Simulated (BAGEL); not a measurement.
# CH4FGaO (SMILES C[O][GaH][F]): PBE0/cc-pVDZ (density fitting with qzvpp-jkfit)

Aim: the energy change on altering one bond length of CH4FGaO at PBE0/cc-pVDZ (density fitting with qzvpp-jkfit), from 2 runs. 

Program for the calculation: BAGEL 1.2.2.

2 further runs of the same task are left out: 1 that didn't finish, 1 set aside as unsound or not needed.

### 1 Starting point

The species is CH4FGaO (8 atoms), meant as a singlet with charge 0. As SMILES, `C[O][GaH][F]`. Geometry: a GFN2-xTB relaxation, a rough one for these elements and not checked as a minimum. This is one conformer, not always the lowest.

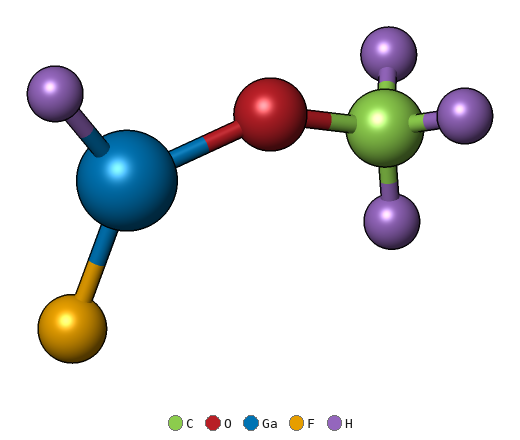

Viewed from a chosen angle; carbon green, oxygen red, gallium blue, fluorine amber, hydrogen purple.

### 2 A single-point energy at PBE0/cc-pVDZ (density fitting with qzvpp-jkfit)

File input.json:

```json
{ "bagel": [

{
  "title": "molecule",
  "basis": "cc-pvdz.json",
  "df_basis": "qzvpp-jkfit",
  "angstrom": "true",
  "geometry": [
    { "atom": "C", "xyz": [    0.436300,    1.274010,    0.043120 ] },
    { "atom": "O", "xyz": [    0.179900,   -0.061870,    0.440100 ] },
    { "atom": "Ga", "xyz": [   -0.507920,   -1.583530,    0.023000 ] },
    { "atom": "F", "xyz": [   -1.318860,   -1.930610,   -1.485440 ] },
    { "atom": "H", "xyz": [    1.510130,    1.460760,    0.121260 ] },
    { "atom": "H", "xyz": [    0.116490,    1.461310,   -0.985240 ] },
    { "atom": "H", "xyz": [   -0.100060,    1.951840,    0.711520 ] },
    { "atom": "H", "xyz": [   -0.315970,   -2.571910,    1.131680 ] }
  ]
},
{
  "title": "ks",
  "xc_func": "pbe0"
},
{
  "title": "print",
  "file": "orbitals.molden",
  "orbitals": "true"
}

]}
```

The basis set cc-pVDZ is read from a file made from the Basis Set Exchange's data (not shown).

On the command line:

```bash
$ BAGEL_NUM_THREADS=1 BAGEL input.json > input.out
```

What it wrote:

```text
* using 1 threads per process

  ===============================================================
  ===============================================================

  *** Geometry ***

  { "atom" : "C", "xyz" : [      0.824488,      2.407530,      0.081485 ] },
  { "atom" : "O", "xyz" : [      0.339962,     -0.116917,      0.831668 ] },
  { "atom" : "Ga", "xyz" : [     -0.959830,     -2.992438,      0.043464 ] },
  { "atom" : "F", "xyz" : [     -2.492284,     -3.648324,     -2.807075 ] },
  { "atom" : "H", "xyz" : [      2.853732,      2.760436,      0.229148 ] },
  { "atom" : "H", "xyz" : [      0.220134,      2.761476,     -1.861834 ] },
  { "atom" : "H", "xyz" : [     -0.189086,      3.688443,      1.344578 ] },
  { "atom" : "H", "xyz" : [     -0.597097,     -4.860206,      2.138565 ] },

  Number of auxiliary basis functions:      567

  Since a DF basis is specified, we compute 2- and 3-index integrals:
    o Being stored without compression. Storage requirement is 0.036 GB

  Number of basis functions:       89
  Number of electrons      :       58

    * METHOD: MOLECULE                             0.35

  *** Kohn-Sham DFT ***

    * Removing 13392 points whose weight is below 1.00e-10
    * Grid points: 105856

  === Nuclear Repulsion ===
   279.4440767663

       - DIIS with orbital gradients will be used.

  === KS iteration (pbe0 / cc-pvdz.json) ===
      0      -2107.76350496          0.09859763           0.50
      1      -1931.52343456          0.22135956           0.48
      2      -2046.95352641          0.14638974           0.48
      3      -2087.90865046          0.12930817           0.48
      4      -2108.67620961          0.14483786           0.48
      5      -2139.01683975          0.02762870           0.48
      6      -2135.93176722          0.08081283           0.49
      7      -2139.55809950          0.02365143           0.48
      8      -2139.84603660          0.01254807           0.48
      9      -2139.95544748          0.00375277           0.48
     10      -2139.96458983          0.00165831           0.48
     11      -2139.96681045          0.00022337           0.48
     12      -2139.96685395          0.00003386           0.48
     13      -2139.96685486          0.00000883           0.48
     14      -2139.96685493          0.00000229           0.48
     15      -2139.96685493          0.00000043           0.49
     16      -2139.96685493          0.00000037           0.48
     17      -2139.96685493          0.00000005           0.48
     18      -2139.96685493          0.00000001           0.48
    * SCF iteration converged.

    * Permanent dipole moment:
           (   -0.278741,    -0.398481,    -0.316501) a.u.

    * METHOD: KS                                   9.74

    * METHOD: PRINT                                0.01

  ===============================================================
```

It took 11 s on 1 thread of Arm Neoverse V2, shared host; peak memory 0.48 GiB.

### 3 The distorted shape, same level

File input.json:

```json
{ "bagel" : [

{
  "title" : "molecule",
  "basis" : "cc-pvdz.json",
  "df_basis" : "qzvpp-jkfit",
  "angstrom" : "true",
  "geometry" : [
    { "atom" : "C", "xyz" : [    0.532231,    1.217827,    0.351591 ] },
    { "atom" : "O", "xyz" : [    0.275831,   -0.118053,    0.748571 ] },
    { "atom" : "Ga", "xyz" : [   -0.411989,   -1.639713,    0.331471 ] },
    { "atom" : "F", "xyz" : [   -1.222929,   -1.986793,   -1.176969 ] },
    { "atom" : "H", "xyz" : [    1.606061,    1.404577,    0.429731 ] },
    { "atom" : "H", "xyz" : [    0.116490,    1.461310,   -0.985240 ] },
    { "atom" : "H", "xyz" : [   -0.004129,    1.895657,    1.019991 ] },
    { "atom" : "H", "xyz" : [   -0.220039,   -2.628093,    1.440151 ] }
  ]
},
{ "title" : "ks", "xc_func" : "pbe0" },
{ "title" : "print", "file" : "orbitals.molden", "orbitals" : "true" }

]}
```

The basis set cc-pVDZ is read from a file made from the Basis Set Exchange's data (not shown).

On the command line:

```bash
$ BAGEL_NUM_THREADS=1 BAGEL input.json > input.out
```

What it wrote:

```text
* using 1 threads per process

  ===============================================================
  ===============================================================

  *** Geometry ***

  { "atom" : "C", "xyz" : [      1.005771,      2.301359,      0.664411 ] },
  { "atom" : "O", "xyz" : [      0.521245,     -0.223088,      1.414594 ] },
  { "atom" : "Ga", "xyz" : [     -0.778546,     -3.098608,      0.626389 ] },
  { "atom" : "F", "xyz" : [     -2.311001,     -3.754495,     -2.224149 ] },
  { "atom" : "H", "xyz" : [      3.035015,      2.654266,      0.812074 ] },
  { "atom" : "H", "xyz" : [      0.220134,      2.761476,     -1.861834 ] },
  { "atom" : "H", "xyz" : [     -0.007803,      3.582273,      1.927504 ] },
  { "atom" : "H", "xyz" : [     -0.415813,     -4.966376,      2.721491 ] },

  Number of auxiliary basis functions:      567

  Since a DF basis is specified, we compute 2- and 3-index integrals:
    o Being stored without compression. Storage requirement is 0.036 GB

  Number of basis functions:       89
  Number of electrons      :       58

    * METHOD: MOLECULE                             0.35

  *** Kohn-Sham DFT ***

    * Removing 12998 points whose weight is below 1.00e-10
    * Grid points: 106250

  === Nuclear Repulsion ===
   278.2564600907

       - DIIS with orbital gradients will be used.

  === KS iteration (pbe0 / cc-pvdz.json) ===
      0      -2108.21079548          0.09825787           0.49
      1      -1933.80801913          0.22103150           0.48
      2      -2047.95023695          0.14585290           0.48
      3      -2087.37486279          0.12778271           0.48
      4      -2108.09755140          0.15361098           0.48
      5      -2138.85808828          0.02904254           0.48
      6      -2137.83449438          0.05871899           0.48
      7      -2139.77963894          0.01451035           0.49
      8      -2139.88709639          0.00771486           0.48
      9      -2139.93058362          0.00159286           0.48
     10      -2139.93229901          0.00071981           0.48
     11      -2139.93263649          0.00024735           0.47
     12      -2139.93268218          0.00002284           0.48
     13      -2139.93268262          0.00000799           0.48
     14      -2139.93268268          0.00000092           0.48
     15      -2139.93268268          0.00000035           0.48
     16      -2139.93268268          0.00000037           0.48
     17      -2139.93268268          0.00000006           0.48
     18      -2139.93268268          0.00000005           0.48
     19      -2139.93268268          0.00000001           0.48
    * SCF iteration converged.

    * Permanent dipole moment:
           (   -0.293893,    -0.285535,    -0.456149) a.u.

    * METHOD: KS                                  10.17

    * METHOD: PRINT                                0.01

  ===============================================================
```

It took 11 s on 1 thread of Arm Neoverse V2, shared host; peak memory 0.48 GiB.

### 4 What came out

Level: PBE0/cc-pVDZ (density fitting with qzvpp-jkfit).

```
                                                         quantity           value
                                        first shape: total energy  -2139.96685 Eh
                                       first shape: dipole moment          1.47 D
                                         first shape: HOMO energy        -8.17 eV
                                         first shape: LUMO energy        -0.57 eV
                                       first shape: HOMO–LUMO gap         7.60 eV
                                    distorted shape: total energy  -2139.93268 Eh
                                   distorted shape: dipole moment          1.56 D
                                     distorted shape: HOMO energy        -8.02 eV
                                     distorted shape: LUMO energy        -0.64 eV
                                   distorted shape: HOMO–LUMO gap         7.37 eV
energy change with the C1–H6 bond stretched from 1.093 to 1.421 Å        0.930 eV
```

In words: With the C1–H6 bond stretched from 1.093 to 1.421 Å the energy rises by 0.93 eV (89.7 kJ/mol). The first shape isn't relaxed at this level, so the change isn't measured from a minimum.
